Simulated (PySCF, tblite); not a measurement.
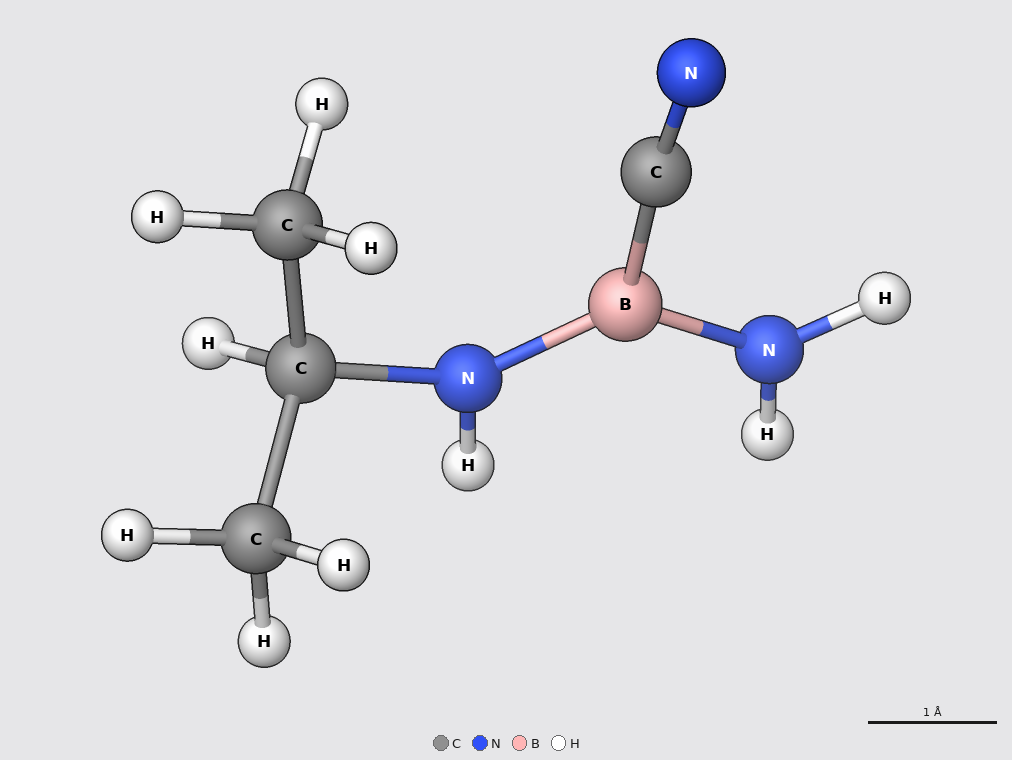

The picture shows a molecular structure as a ball-and-stick model.

The geometry was computed by an optimisation with GFN2-xTB. A GFN2-xTB frequency run at this geometry shows a minimum.

Give the formula.

C4H10BN3, 18 atoms: 4 carbon, 10 hydrogen, 1 boron and 3 nitrogen.

Name functional groups in it.

Among them: nitrile.

More results for the same structure follow; atom numbers are the same in all pictures, views and colours differ.

Shape

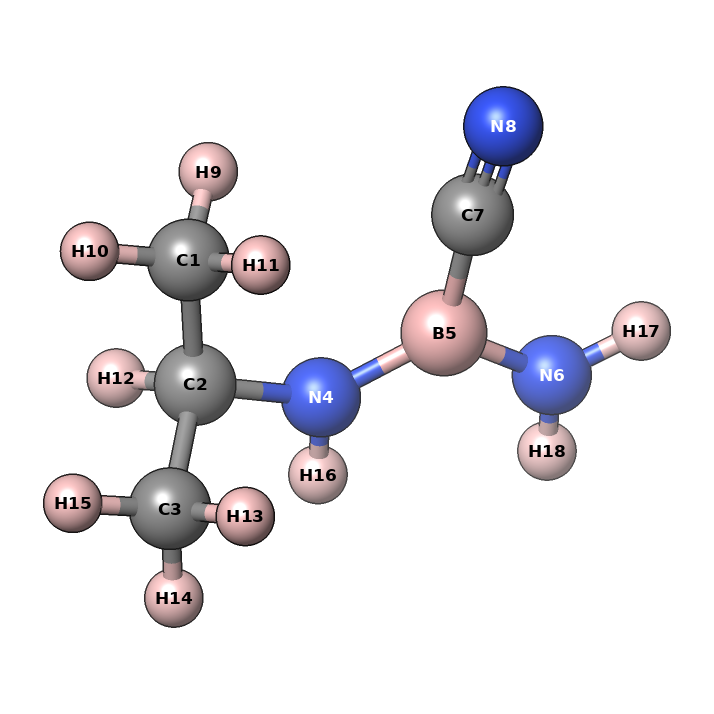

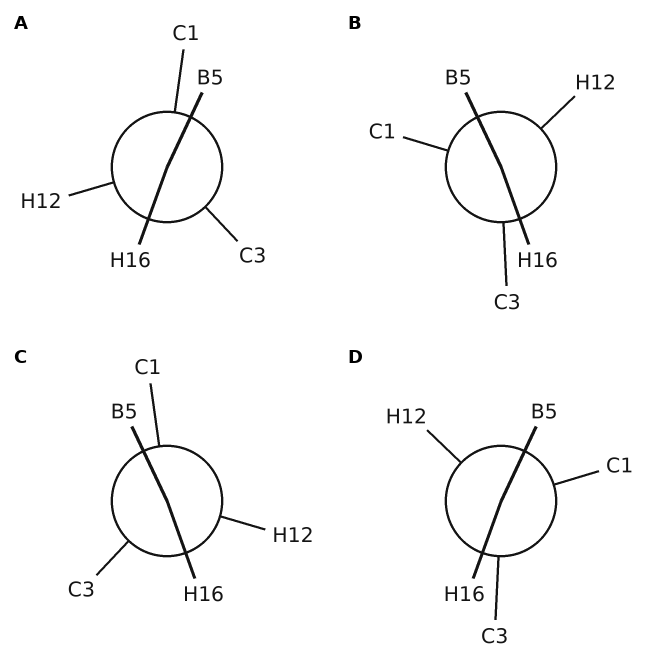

Atoms fade into the background with distance from the viewer. Bonds that would overlap in a projection are set slightly apart. A GFN2-xTB frequency run at this geometry shows a minimum.

Which Newman projection shows the view along N4–C2, with N4 in front?

C. The torsion angle B5–N4–C2–C1 is 12°, synperiplanar (eclipsed).

NMR shielding

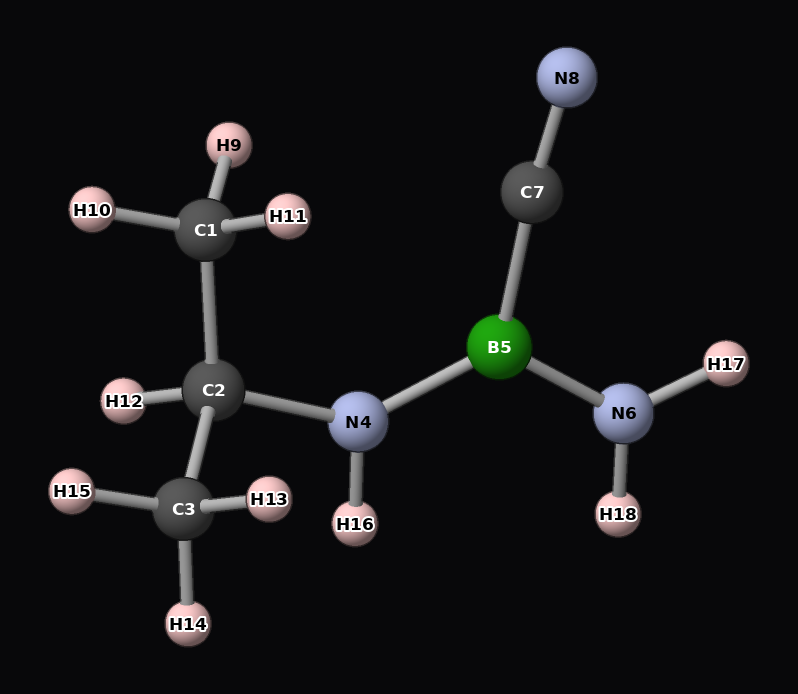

The questions are on isotropic NMR shieldings of the N atoms. A GFN2-xTB frequency run at this geometry shows a minimum. Properties computed with GIAO PBE0/pcSseg-1 NMR shielding, non-relativistic, gas phase (PySCF 2.14.0).

Give the isotropic NMR shieldings of the N atoms atom by atom.

```tsv
atom	σ (ppm)
N4	150.2
N6	192.8
N8	−82.9
```

Electronic properties

A GFN2-xTB frequency run at this geometry shows a minimum. Method: PBE0/pcSseg-1, gas phase (PySCF 2.14.0).

Computed properties:

- dipole moment: 4.76 D
- HOMO energy (Kohn–Sham orbital): −7.00 eV
- LUMO energy (Kohn–Sham orbital): −0.15 eV
- HOMO–LUMO gap: 6.85 eV

Quadrupole coupling

A GFN2-xTB frequency run at this geometry shows a minimum. Electric field gradients from the ground-state density, PBE0/pcSseg-1 (PySCF 2.14.0), non-relativistic apart from any core potentials.

Give the largest field-gradient component, the quadrupole coupling constant and the asymmetry for 14N at N4 (Q = 20.44 mb), 11B at B5 (Q = 40.59 mb), 14N at N6 (Q = 20.44 mb), 14N at N8 (Q = 20.44 mb).

| atom | V_zz (a.u.) | e²qQ/h (MHz) | η |
| --- | --- | --- | --- |
| N4 | −0.843 | −4.05 | 0.44 |
| B5 | 0.270 | 2.57 | 0.35 |
| N6 | −0.834 | −4.01 | 0.40 |
| N8 | −1.098 | −5.28 | 0.11 |

The geometry is semi-empirical. Around B such bond lengths and angles can be off by a tenth of an ångström or more and by several degrees, and values that hang on the shape move with them.

Wall-clock times with 18 atoms in the input: PBE0/pcSseg-1 NMR shielding in PySCF, 50 s, on one thread of Arm Neoverse N1. The times give a sense of scale. The hosts were shared, so the times are rough.
